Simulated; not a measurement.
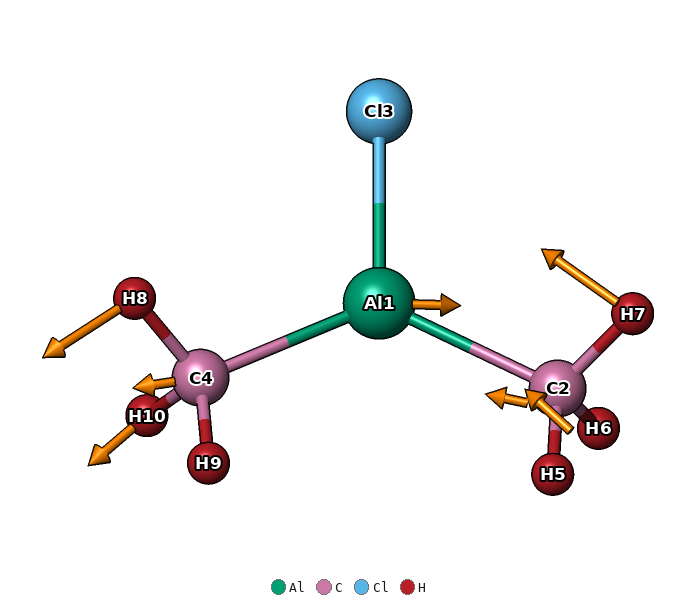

The arrows show one normal mode. Harmonic vibrations computed with RKS PBE0-D4/def2-TZVP at a stationary point of the same level.

At what wavenumber does it lie?

Answer. 723 cm⁻¹; it is mode 11 of 24 counted from the lowest.

Timing: the PBE0-D4/def2-TZVP vibrational analysis behind this (10 atoms in its input) took 95 s (wall time) on 4 threads of Arm Neoverse V1. The host was shared with other jobs. The program was a development build.
